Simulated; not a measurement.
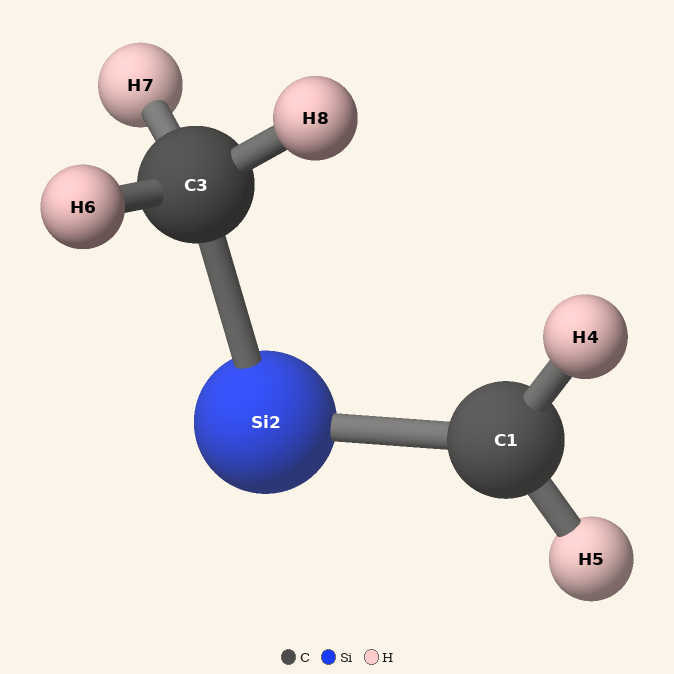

Numbered structure. Charge −1, singlet. The computed structure is the end point of a PBE0-D4/def2-TZVPD optimisation. No frequency run is at hand to confirm it as a minimum.

Give the bond lengths.

```tsv
bond	length (Å)
C1–Si2	1.756
C1–H4	1.096
C1–H5	1.092
Si2–C3	1.956
C3–H6	1.098
C3–H7	1.098
C3–H8	1.098
```

A run of the PBE0-D4/def2-TZVPD calculation behind this (8 atoms in its input) took 27 s of wall time on 2 threads of Arm Neoverse V2. The host was shared, and the program was a development build.
